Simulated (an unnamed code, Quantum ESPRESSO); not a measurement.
# Screening and band shifts of 2H-LaI2, 1 layer, part 3 of 6

How does 2H-LaI2, 1 layer respond to a gate-like field without added charge?

Quantum ESPRESSO 7.5; plane-wave DFT, PBE, GBRV ultrasoft pseudopotentials; geometry and cross-check by the unnamed code with PAW datasets.

So far. Step 3 (SCF with pw.x: no field): The run needed 15 iterations to bring the estimated error under 1e-09 Ry; the largest force on any atom, held or free, is 0.01 eV/Å. Step 4 (Potential by pp.x): The vacuum is flat to 0.1 meV/Å, so its level is well defined. Inside the slab the curve depends on the local part of the pseudopotentials; only the vacuum level has a meaning of its own.

### Step 5. Bands along a path: no field

The density is frozen and the levels are solved along a path.

Contents of f0.bands.in:

```
&control
  prefix = 'f0.bands'
  outdir = './out'
  pseudo_dir = './pseudo'
  calculation = 'bands'
  tefield = .true.
  dipfield = .true.
/
&system
  ibrav = 0
  nat = 3
  ntyp = 2
  ecutwfc = 40
  ecutrho = 200
  occupations = 'smearing'
  smearing = 'fd'
  degauss = 0.004
  edir = 3
  emaxpos = 0.97
  eopreg = 0.04
  eamp = 0.0
  nbnd = 18
/
&electrons
  conv_thr = 1e-07
  mixing_beta = 0.4
  electron_maxstep = 120
  mixing_mode = 'local-TF'
/
ATOMIC_SPECIES
  I   126.9045  i_pbe_v1.uspp.F.UPF
  La  138.9055  la_pbe_v1.uspp.F.UPF
CELL_PARAMETERS angstrom
  4.34607414316444 0.00000000000000 -0.00000000000000
  -2.17303707158222 3.76381061471109 -0.00000000000000
  -0.00000000000000 -0.00000000000000 21.39264489150000
ATOMIC_POSITIONS crystal
  I   0.333333333333 0.666666666667 0.402821386060
  La  -0.000000000000 -0.000000000000 0.499999895871
  I   0.333333333333 0.666666666667 0.597178718069
K_POINTS crystal_b
4
  0.0000000000 0.0000000000 0.0000000000 14
  0.5000000000 0.0000000000 0.0000000000 14
  0.3333333333 0.3333333333 0.0000000000 14
  0.0000000000 0.0000000000 0.0000000000 1
```

On the command line:

```bash
cp -r out/f0.save out/f0.bands.save
cp out/f0.xml out/f0.bands.xml
OMP_NUM_THREADS=1 mpirun -n 4 pw.x -nk 4 -in f0.bands.in > f0.bands.out
```

Output:

```text
[banner, memory and clock lines left out]
Program PWSCF v.7.5 starts

          URL

     Presently no symmetry can be used with electric field

     Atomic positions and unit cell read from directory:
     ./out/f0.bands.save/

     G-vector sticks info

     bravais-lattice index     =            0
     lattice parameter (alat)  =       8.2129  a.u.
     unit-cell volume          =    2361.4893 (a.u.)^3
     number of atoms/cell      =            3
     number of atomic types    =            2
     number of electrons       =        25.00
     number of Kohn-Sham states=           18
     kinetic-energy cutoff     =      40.0000  Ry
     charge density cutoff     =     200.0000  Ry
     Exchange-correlation= SLA  PW   PBE  PBE
                           (   1   4   3   4   0   0   0)

     celldm(1)=   8.212890  celldm(2)=   0.000000  celldm(3)=   0.000000
     celldm(4)=   0.000000  celldm(5)=   0.000000  celldm(6)=   0.000000

     crystal axes: (cart. coord. in units of alat)
               a(1) = (   1.000000   0.000000  -0.000000 )
               a(2) = (  -0.500000   0.866025  -0.000000 )
               a(3) = (  -0.000000  -0.000000   4.922292 )

     reciprocal axes: (cart. coord. in units 2 pi/alat)
               b(1) = (  1.000000  0.577350  0.000000 )
               b(2) = (  0.000000  1.154701  0.000000 )
               b(3) = (  0.000000  0.000000  0.203157 )

     PseudoPot. # 1 for I  read from file:
     ./pseudo/i_pbe_v1.uspp.F.UPF
     Pseudo is Ultrasoft + core correction, Zval =  7.0
     Generated by new atomic code, or converted to UPF format
     Using radial grid of  893 points,  6 beta functions with:
                l(1) =   0
                l(2) =   0
                l(3) =   1
                l(4) =   1
                l(5) =   2
                l(6) =   2
     Q(r) pseudized with  8 coefficients,  rinner =    1.500   1.500   1.500
                                                       1.500   1.500

     PseudoPot. # 2 for La read from file:
     ./pseudo/la_pbe_v1.uspp.F.UPF
     Pseudo is Ultrasoft + core correction, Zval = 11.0
     Generated by new atomic code, or converted to UPF format
     Using radial grid of  995 points,  8 beta functions with:
                l(1) =   0
                l(2) =   0
                l(3) =   1
                l(4) =   1
                l(5) =   2
                l(6) =   2
                l(7) =   3
                l(8) =   3
     Q(r) pseudized with  8 coefficients,  rinner =    1.700   1.700   1.700
                                                       1.700   1.700   1.700
                                                       1.700

     atomic species   valence    mass     pseudopotential
     I                 7.00   126.90450     I ( 1.00)
     La               11.00   138.90550     La( 1.00)

     No symmetry found

   Cartesian axes

     site n.     atom                  positions (alat units)
         1        I      tau(   1) = (  -0.0000000   0.5773503   1.9828044  )
         2        La     tau(   2) = (   0.0000000  -0.0000000   2.4611454  )
         3        I      tau(   3) = (  -0.0000000   0.5773503   2.9394879  )

     number of k points=    43  Fermi-Dirac smearing, width (Ry)=  0.0040
                       cart. coord. in units 2pi/alat
        k(    1) = (   0.0000000   0.0000000   0.0000000), wk =   0.0465116
        k(    2) = (   0.0357143   0.0206197   0.0000000), wk =   0.0465116
        k(    3) = (   0.0714286   0.0412393   0.0000000), wk =   0.0465116
        k(    4) = (   0.1071429   0.0618590   0.0000000), wk =   0.0465116
        k(    5) = (   0.1428571   0.0824786   0.0000000), wk =   0.0465116
        k(    6) = (   0.1785714   0.1030983   0.0000000), wk =   0.0465116
        k(    7) = (   0.2142857   0.1237179   0.0000000), wk =   0.0465116
        k(    8) = (   0.2500000   0.1443376   0.0000000), wk =   0.0465116
        k(    9) = (   0.2857143   0.1649572   0.0000000), wk =   0.0465116
        k(   10) = (   0.3214286   0.1855769   0.0000000), wk =   0.0465116
        k(   11) = (   0.3571429   0.2061965   0.0000000), wk =   0.0465116
        k(   12) = (   0.3928571   0.2268162   0.0000000), wk =   0.0465116
        k(   13) = (   0.4285714   0.2474358   0.0000000), wk =   0.0465116
        k(   14) = (   0.4642857   0.2680555   0.0000000), wk =   0.0465116
        k(   15) = (   0.5000000   0.2886751   0.0000000), wk =   0.0465116
        k(   16) = (   0.4880952   0.3092948   0.0000000), wk =   0.0465116
        k(   17) = (   0.4761905   0.3299144   0.0000000), wk =   0.0465116
        k(   18) = (   0.4642857   0.3505341   0.0000000), wk =   0.0465116
        k(   19) = (   0.4523810   0.3711537   0.0000000), wk =   0.0465116
        k(   20) = (   0.4404762   0.3917734   0.0000000), wk =   0.0465116
        k(   21) = (   0.4285714   0.4123930   0.0000000), wk =   0.0465116
        k(   22) = (   0.4166667   0.4330127   0.0000000), wk =   0.0465116
        k(   23) = (   0.4047619   0.4536324   0.0000000), wk =   0.0465116
        k(   24) = (   0.3928571   0.4742520   0.0000000), wk =   0.0465116
        k(   25) = (   0.3809524   0.4948717   0.0000000), wk =   0.0465116
        k(   26) = (   0.3690476   0.5154913   0.0000000), wk =   0.0465116
        k(   27) = (   0.3571429   0.5361110   0.0000000), wk =   0.0465116
        k(   28) = (   0.3452381   0.5567306   0.0000000), wk =   0.0465116
        k(   29) = (   0.3333333   0.5773503   0.0000000), wk =   0.0465116
        k(   30) = (   0.3095238   0.5361110   0.0000000), wk =   0.0465116
        k(   31) = (   0.2857143   0.4948717   0.0000000), wk =   0.0465116
        k(   32) = (   0.2619048   0.4536324   0.0000000), wk =   0.0465116
        k(   33) = (   0.2380952   0.4123930   0.0000000), wk =   0.0465116
        k(   34) = (   0.2142857   0.3711537   0.0000000), wk =   0.0465116
        k(   35) = (   0.1904762   0.3299144   0.0000000), wk =   0.0465116
        k(   36) = (   0.1666667   0.2886751   0.0000000), wk =   0.0465116
        k(   37) = (   0.1428571   0.2474358   0.0000000), wk =   0.0465116
        k(   38) = (   0.1190476   0.2061965   0.0000000), wk =   0.0465116
        k(   39) = (   0.0952381   0.1649572   0.0000000), wk =   0.0465116
        k(   40) = (   0.0714286   0.1237179   0.0000000), wk =   0.0465116
        k(   41) = (   0.0476190   0.0824786   0.0000000), wk =   0.0465116
        k(   42) = (   0.0238095   0.0412393   0.0000000), wk =   0.0465116
        k(   43) = (   0.0000000   0.0000000   0.0000000), wk =   0.0465116

     Dense  grid:   112975 G-vectors     FFT dimensions: (  40,  40, 192)

[...]
1.2379   1.2550

          k = 0.3214 0.1856 0.0000 ( 10078 PWs)   bands (ev):

   -33.7700 -17.6239 -17.5642 -17.3582 -13.6457 -13.5916  -4.6859  -4.3242
    -4.2709  -3.5919  -3.3857  -3.2312  -0.1764   1.0009   1.0653   1.0718
     1.2578   1.2598

          k = 0.3571 0.2062 0.0000 ( 10066 PWs)   bands (ev):

   -33.7678 -17.6625 -17.5445 -17.3654 -13.6048 -13.5990  -4.7855  -4.3655
    -4.2936  -3.6445  -3.4202  -3.2331  -0.1979   1.0187   1.0477   1.0725
     1.2605   1.2609

          k = 0.3929 0.2268 0.0000 ( 10076 PWs)   bands (ev):

   -33.7659 -17.6942 -17.5278 -17.3714 -13.6161 -13.5603  -4.8780  -4.4429
    -4.2577  -3.6873  -3.4475  -3.2356  -0.2039   1.0262   1.0346   1.0790
     1.2621   1.2627

          k = 0.4286 0.2474 0.0000 ( 10084 PWs)   bands (ev):

   -33.7645 -17.7177 -17.5151 -17.3760 -13.6248 -13.5312  -4.9490  -4.5004
    -4.2293  -3.7188  -3.4671  -3.2379  -0.2007   1.0091   1.0476   1.0841
     1.2631   1.2645

          k = 0.4643 0.2681 0.0000 ( 10074 PWs)   bands (ev):

   -33.7636 -17.7322 -17.5072 -17.3788 -13.6302 -13.5132  -4.9931  -4.5357
    -4.2117  -3.7381  -3.4789  -3.2396  -0.1952   0.9982   1.0563   1.0874
     1.2637   1.2656

          k = 0.5000 0.2887 0.0000 ( 10098 PWs)   bands (ev):

   -33.7633 -17.7371 -17.5045 -17.3797 -13.6320 -13.5071  -5.0080  -4.5476
    -4.2058  -3.7446  -3.4828  -3.2401  -0.1928   0.9944   1.0594   1.0885
     1.2639   1.2659

          k = 0.4881 0.3093 0.0000 ( 10106 PWs)   bands (ev):

   -33.7633 -17.7365 -17.5042 -17.3812 -13.6322 -13.5064  -5.0039  -4.5489
    -4.2052  -3.7487  -3.4809  -3.2497  -0.1880   0.9966   1.0592   1.0878
     1.2603   1.2696

          k = 0.4762 0.3299 0.0000 ( 10102 PWs)   bands (ev):

   -33.7632 -17.7347 -17.5034 -17.3854 -13.6326 -13.5040  -4.9919  -4.5528
    -4.2035  -3.7596  -3.4763  -3.2778  -0.1738   1.0029   1.0585   1.0858
     1.2559   1.2743

          k = 0.4643 0.3505 0.0000 ( 10122 PWs)   bands (ev):

   -33.7630 -17.7318 -17.5020 -17.3923 -13.6333 -13.5002  -4.9719  -4.5595
    -4.2007  -3.7748  -3.4708  -3.3231  -0.1506   1.0128   1.0566   1.0829
     1.2514   1.2790

          k = 0.4524 0.3712 0.0000 ( 10090 PWs)   bands (ev):

   -33.7628 -17.7277 -17.5001 -17.4016 -13.6342 -13.4951  -4.9445  -4.5691
    -4.1970  -3.7913  -3.4667  -3.3834  -0.1193   1.0254   1.0526   1.0801
     1.2470   1.2839

          k = 0.4405 0.3918 0.0000 ( 10084 PWs)   bands (ev):

   -33.7625 -17.7228 -17.4979 -17.4129 -13.6354 -13.4889  -4.9100  -4.5816
    -4.1927  -3.8062  -3.4656  -3.4561  -0.0807   1.0397   1.0453   1.0781
     1.2426   1.2889

          k = 0.4286 0.4124 0.0000 ( 10092 PWs)   bands (ev):

   -33.7622 -17.7170 -17.4953 -17.4259 -13.6367 -13.4819  -4.8691  -4.5970
    -4.1880  -3.8175  -3.5381  -3.4685  -0.0359   1.0346   1.0548   1.0769
     1.2381   1.2944

          k = 0.4167 0.4330 0.0000 ( 10092 PWs)   bands (ev):

   -33.7619 -17.7105 -17.4925 -17.4400 -13.6381 -13.4744  -4.8225  -4.6146
    -4.1832  -3.8240  -3.6263  -3.4760   0.0139   1.0205   1.0697   1.0764
     1.2337   1.2988

          k = 0.4048 0.4536 0.0000 ( 10110 PWs)   bands (ev):

   -33.7616 -17.7037 -17.4896 -17.4546 -13.6397 -13.4668  -4.7713  -4.6337
    -4.1787  -3.8249  -3.7177  -3.4878   0.0672   1.0034   1.0762   1.0836
     1.2294   1.3009

          k = 0.3929 0.4743 0.0000 ( 10096 PWs)   bands (ev):

   -33.7613 -17.6967 -17.4868 -17.4691 -13.6412 -13.4594  -4.7168  -4.6532
    -4.1747  -3.8204  -3.8091  -3.5036   0.1220   0.9839   1.0760   1.0961
     1.2253   1.3019

          k = 0.3810 0.4949 0.0000 ( 10084 PWs)   bands (ev):

   -33.7610 -17.6902 -17.4841 -17.4825 -13.6426 -13.4525  -4.6719  -4.6609
    -4.1714  -3.8969  -3.8113  -3.5223   0.1757   0.9629   1.0758   1.1067
     1.2215   1.3030

          k = 0.3690 0.5155 0.0000 ( 10084 PWs)   bands (ev):

   -33.7607 -17.6844 -17.4942 -17.4818 -13.6439 -13.4466  -4.6883  -4.6065
    -4.1688  -3.9774  -3.7987  -3.5425   0.2249   0.9421   1.0756   1.1151
     1.2182   1.3039

          k = 0.3571 0.5361 0.0000 ( 10088 PWs)   bands (ev):

   -33.7605 -17.6800 -17.5033 -17.4800 -13.6449 -13.4420  -4.7013  -4.5585
    -4.1658  -4.0458  -3.7851  -3.5619   0.2653   0.9238   1.0753   1.1212
     1.2156   1.3047

          k = 0.3452 0.5567 0.0000 ( 10100 PWs)   bands (ev):

   -33.7604 -17.6773 -17.5090 -17.4788 -13.6456 -13.4390  -4.7097  -4.5244
    -4.1602  -4.0962  -3.7737  -3.5769   0.2920   0.9112   1.0751   1.1248
     1.2140   1.3052

          k = 0.3333 0.5774 0.0000 ( 10056 PWs)   bands (ev):

   -33.7603 -17.6764 -17.5109 -17.4784 -13.6458 -13.4380  -4.7127  -4.5121
    -4.1532  -4.1191  -3.7690  -3.5828   0.3014   0.9067   1.0750   1.1259
     1.2135   1.3054

          k = 0.3095 0.5361 0.0000 ( 10090 PWs)   bands (ev):

   -33.7605 -17.6787 -17.5040 -17.4803 -13.6447 -13.4427  -4.6996  -4.5476
    -4.1766  -4.0455  -3.7881  -3.5583   0.2662   0.9219   1.0756   1.1221
     1.2153   1.3045

          k = 0.2857 0.4949 0.0000 ( 10084 PWs)   bands (ev):

   -33.7612 -17.6811 -17.4867 -17.4866 -13.6408 -13.4578  -4.6582  -4.6031
    -4.2061  -3.9166  -3.8272  -3.5013   0.1815   0.9507   1.0782   1.1133
     1.2197   1.3015

          k = 0.2619 0.4536 0.0000 ( 10082 PWs)   bands (ev):

   -33.7625 -17.6779 -17.4977 -17.4640 -13.6338 -13.4842  -4.6346  -4.5880
    -4.2436  -3.8624  -3.7771  -3.4335   0.0819   0.9721   1.0822   1.1036
     1.2250   1.2961

          k = 0.2381 0.4124 0.0000 ( 10068 PWs)   bands (ev):

   -33.7643 -17.6657 -17.5136 -17.4393 -13.6237 -13.5220  -4.6274  -4.4912
    -4.2924  -3.8805  -3.6431  -3.3658  -0.0072   0.9809   1.0844   1.0962
     1.2304   1.2878

          k = 0.2143 0.3712 0.0000 ( 10070 PWs)   bands (ev):

   -33.7665 -17.6430 -17.5338 -17.4147 -13.6106 -13.5701  -4.5774  -4.3731
    -4.3537  -3.8727  -3.5236  -3.3036  -0.0697   0.9804   1.0809   1.0934
     1.2356   1.2760

          k = 0.1905 0.3299 0.0000 ( 10102 PWs)   bands (ev):

   -33.7692 -17.6100 -17.5574 -17.3915 -13.6270 -13.5952  -4.4859  -4.4262
    -4.2424  -3.8322  -3.4245  -3.2504  -0.0968   0.9744   1.0713   1.0965
     1.2407   1.2600

          k = 0.1667 0.2887 0.0000 ( 10078 PWs)   bands (ev):

   -33.7722 -17.5833 -17.5680 -17.3705 -13.6901 -13.5784  -4.5144  -4.3502
    -4.1102  -3.7537  -3.3489  -3.2076  -0.0857   0.9652   1.0585   1.1059
     1.2383   1.2454

          k = 0.1429 0.2474 0.0000 ( 10086 PWs)   bands (ev):

   -33.7753 -17.6099 -17.5196 -17.3522 -13.7565 -13.5612  -4.6068  -4.1841
    -3.9837  -3.6403  -3.2971  -3.1755  -0.0392   0.9531   1.0479   1.1210
     1.2095   1.2491

          k = 0.1190 0.2062 0.0000 ( 10099 PWs)   bands (ev):

   -33.7784 -17.6358 -17.4679 -17.3367 -13.8226 -13.5446  -4.7020  -3.9926
    -3.8622  -3.5073  -3.2665  -3.1533   0.0337   0.9369   1.0450   1.1407
     1.1726   1.2497

          k = 0.0952 0.1650 0.0000 ( 10095 PWs)   bands (ev):

   -33.7812 -17.6593 -17.4170 -17.3243 -13.8845 -13.5296  -4.7931  -3.7887
    -3.7427  -3.3760  -3.2525  -3.1395   0.1184   0.9145   1.0517   1.1305
     1.1638   1.2470

          k = 0.0714 0.1237 0.0000 ( 10107 PWs)   bands (ev):

   -33.7837 -17.6792 -17.3711 -17.3147 -13.9382 -13.5171  -4.8732  -3.6272
    -3.5895  -3.2653  -3.2494  -3.1322   0.1969   0.8779   1.0656   1.0965
     1.1882   1.2438

          k = 0.0476 0.0825 0.0000 ( 10119 PWs)   bands (ev):

   -33.7855 -17.6943 -17.3346 -17.3080 -13.9799 -13.5077  -4.9358  -3.5246
    -3.4177  -3.2517  -3.1871  -3.1297   0.2540   0.8206   1.0814   1.0873
     1.2117   1.2415

          k = 0.0238 0.0412 0.0000 ( 10109 PWs)   bands (ev):

   -33.7867 -17.7037 -17.3109 -17.3041 -14.0063 -13.5019  -4.9757  -3.4500
    -3.2990  -3.2549  -3.1442  -3.1303   0.2847   0.7634   1.0941   1.0955
     1.2311   1.2404

          k = 0.0000 0.0000 0.0000 ( 10107 PWs)   bands (ev):

   -33.7871 -17.7069 -17.3028 -17.3028 -14.0154 -13.4999  -4.9893  -3.4218
    -3.2564  -3.2564  -3.1313  -3.1313   0.2936   0.7396   1.1001   1.1001
     1.2400   1.2400

     XML data file, pseudopotentials, collected wavefunctions

[key lines of the parts left out:]
Dipole field          0.0000 Ry au,
```

Band numbers count within the set of bands kept for display. The electronic bands at the labelled points (eV, zero at the Fermi level; # counts the bands kept):

```csv
point,#3,#4,#5,#6,#7,#8,#9,#10
Γ,-3.21,-3.21,-3.09,-3.09,0.34,0.78,1.14,1.14
M,-4.16,-3.70,-3.44,-3.20,-0.15,1.04,1.10,1.13
K,-4.11,-4.07,-3.72,-3.54,0.35,0.95,1.12,1.17
Γ,-3.21,-3.21,-3.09,-3.09,0.34,0.78,1.14,1.14
```

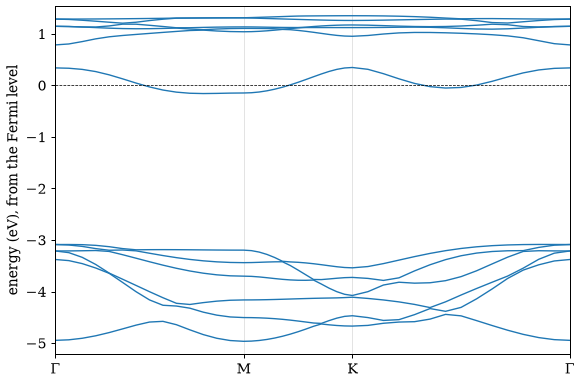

Electronic bands along the path.

### Step 6. Self-consistent run: field 0.1 V/Å

eamp is the field in Hartree atomic units (1 a.u. = 51.42 V/Å). With dipfield on, it is the field in the vacuum beside an isolated sheet. The run starts from the density of the one before.

Contents of f1.in:

```
&control
  prefix = 'f1'
  outdir = './out'
  pseudo_dir = './pseudo'
  calculation = 'scf'
  tprnfor = .true.
  tefield = .true.
  dipfield = .true.
/
&system
  ibrav = 0
  nat = 3
  ntyp = 2
  ecutwfc = 40
  ecutrho = 200
  occupations = 'smearing'
  smearing = 'fd'
  degauss = 0.004
  edir = 3
  emaxpos = 0.97
  eopreg = 0.04
  eamp = 0.00194469
/
&electrons
  conv_thr = 1e-09
  mixing_beta = 0.4
  electron_maxstep = 120
  mixing_mode = 'plain'
  startingpot = 'file'
/
ATOMIC_SPECIES
  I   126.9045  i_pbe_v1.uspp.F.UPF
  La  138.9055  la_pbe_v1.uspp.F.UPF
CELL_PARAMETERS angstrom
  4.34607414316444 0.00000000000000 -0.00000000000000
  -2.17303707158222 3.76381061471109 -0.00000000000000
  -0.00000000000000 -0.00000000000000 21.39264489150000
ATOMIC_POSITIONS crystal
  I   0.333333333333 0.666666666667 0.402821386060
  La  -0.000000000000 -0.000000000000 0.499999895871
  I   0.333333333333 0.666666666667 0.597178718069
K_POINTS automatic
  6 6 1 0 0 0
```

On the command line:

```bash
cp -r out/f0.save out/f1.save
OMP_NUM_THREADS=1 mpirun -n 4 pw.x -nk 2 -in f1.in > f1.out
```

Output:

```text
[banner, memory and clock lines left out]
Program PWSCF v.7.5 starts
[...]
number of electrons       =        25.00
     number of Kohn-Sham states=           17
     kinetic-energy cutoff     =      40.0000  Ry
     charge density cutoff     =     200.0000  Ry
[...]
number of k points=    20  Fermi-Dirac smearing, width (Ry)=  0.0040
[...]
Dense  grid:   112975 G-vectors     FFT dimensions: (  40,  40, 192)
[...]
The initial density is read from file :
[...]
negative rho (up, down):  4.929E-02 0.000E+00
[...]
Starting wfcs are   28 randomized atomic wfcs
[...]
negative rho (up, down):  4.926E-02 0.000E+00
[...]
estimated scf accuracy    <       0.00650734 Ry
[...]
negative rho (up, down):  4.917E-02 0.000E+00
[...]
estimated scf accuracy    <       0.01523639 Ry
[...]
negative rho (up, down):  4.920E-02 0.000E+00
[...]
estimated scf accuracy    <       0.00029262 Ry
[...]
negative rho (up, down):  4.924E-02 0.000E+00
[...]
estimated scf accuracy    <       0.00005770 Ry
[...]
negative rho (up, down):  4.927E-02 0.000E+00
[...]
estimated scf accuracy    <       0.00001354 Ry
[...]
negative rho (up, down):  4.928E-02 0.000E+00
[...]
estimated scf accuracy    <       0.00000119 Ry
[...]
negative rho (up, down):  4.929E-02 0.000E+00
[...]
estimated scf accuracy    <       0.00000003 Ry
[...]
negative rho (up, down):  4.929E-02 0.000E+00
[...]
estimated scf accuracy    <       0.00000003 Ry
[...]
negative rho (up, down):  4.929E-02 0.000E+00
[...]
estimated scf accuracy    <       0.00000001 Ry
[...]
negative rho (up, down):  4.929E-02 0.000E+00
[...]
Computed dipole along edir(3) :
        Dipole                0.1025 Ry au,          0.2605 Debye
        Dipole field          0.0005 Ry au,
        E field amplitude [Ha a.u.]:  1.9447E-03
        Potential amp.        0.1086 Ry
        Total length         38.8092 bohr
[...]
the Fermi energy is    -0.0295 ev
!    total energy              =    -234.17797641 Ry
     estimated scf accuracy    <          4.4E-10 Ry
     smearing contrib. (-TS)   =      -0.00344672 Ry
     internal energy E=F+TS    =    -234.17452969 Ry
[...]
one-electron contribution =    -489.19867251 Ry
     hartree contribution      =     247.91054984 Ry
     xc contribution           =    -146.08363426 Ry
     ewald contribution        =     153.19756995 Ry
     electric field correction =      -0.00034271 Ry
     convergence has been achieved in  10 iterations
     negative rho (up, down):  4.929E-02 0.000E+00
[...]
Total force =     0.001443     Total SCF correction =     0.000072
[...]
```

Read from the output:

| Item | Value |
| --- | --- |
| free energy | -3186.1537 eV |
| energy at zero smearing | -3186.1302 eV |
| Fermi energy | -0.0295 eV |
| dipole along the normal | 0.05423 e·Å |

The dipole goes from 0.0000 to 0.0542 e Å, 0.5423 e Å per V/Å.

### Step 7. Electrostatic potential

Contents of f1.pot.in:

```
&inputpp
  prefix = 'f1'
  outdir = './out'
  filplot = 'f1.pot.dat'
  plot_num = 11
/
```

On the command line:

```bash
OMP_NUM_THREADS=1 mpirun -n 4 pp.x -in f1.pot.in > f1.pot.out
```

Numbers from this step:

```
slope of the potential above                                          : 0.1000 eV/Å
upper vacuum line continued to the top atoms, over the Fermi level    : 3.761 eV
slope of the potential below                                          : 0.09998 eV/Å
lower vacuum line continued to the bottom atoms, over the Fermi level : 3.945 eV
```

The slope in the vacuum is 0.100 eV/Å for an applied 0.10 V/Å, as it should be.

(Continued in part 4 of 6.)

[Logs are printed without paths, hosts, clocks, repeated set-up lines and the standing remarks that a program may print on its own settings, such as how far it seeks lower states.]

[Hosts, paths, dates, database ids (printed as entryN), source tags and the programs' standing remarks are cut or masked in the printed files.]

[Maps of the electrostatic potential energy from the unnamed code leave out the sawtooth potential of an applied field or a dipole correction, so their vacuum need not be flat; planar profiles and work functions include it.]
